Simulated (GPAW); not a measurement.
# Deformation density of ZnCo₃C

ZnCo₃C in the cubic space group Pm3̄m, with a = 3.743 Å. The map shows the electron density less that of free, spherical, neutral atoms set at the same places, in a plane through a Co atom and its nearest C neighbour. It comes from a density by PBE in GPAW (a 550 eV cutoff and 6 × 6 × 6 k-points). The geometry is the one relaxed with PBE. The run is spin-polarised and started ferromagnetic. Red marks more electrons than in the free atoms, blue fewer; grey discs hide the 0.65 Å about each nucleus in or near the plane.

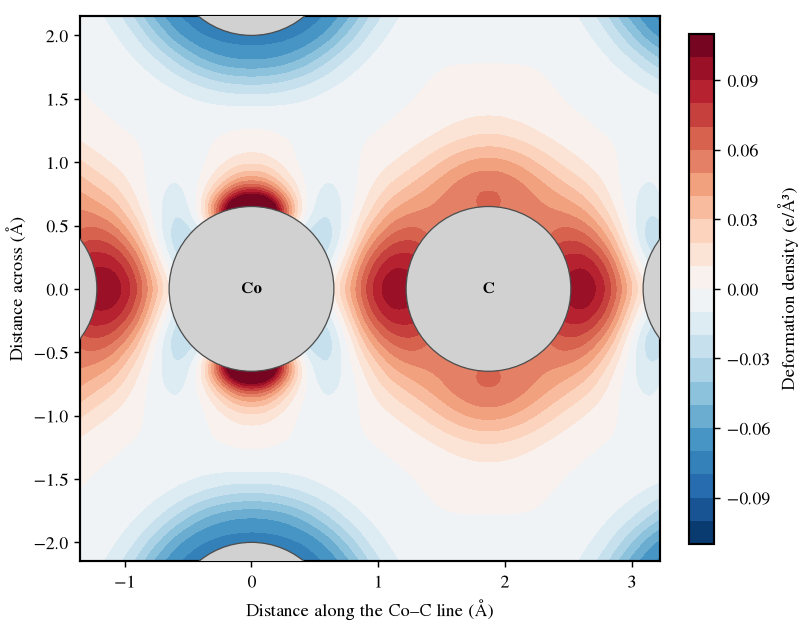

Co and C are 1.87 Å apart. Along the line between them the deformation density peaks 0.72 Å from C, at 0.106 e/Å³; halfway it is 0.083 e/Å³. This pile-up between the nuclei is the sign of a covalent bond. Summed over the region nearest to each atom, the charges are C −0.32 e, Co −0.01 e and Zn +0.36 e (positive: electrons lost). Charges counted in this way are much smaller than oxidation numbers. The structure is taken as given: this run doesn't tell whether it is the form that the compound takes at room conditions.

Values given without a source come from calculations.

Measured cost: 22 s on 4 MPI ranks of Arm Neoverse V2, shared host (GPAW, SCF and density, PBE, spin-polarised, ZnCo3C, 5 atoms, k-mesh 6×6×6, cutoff 550 eV).
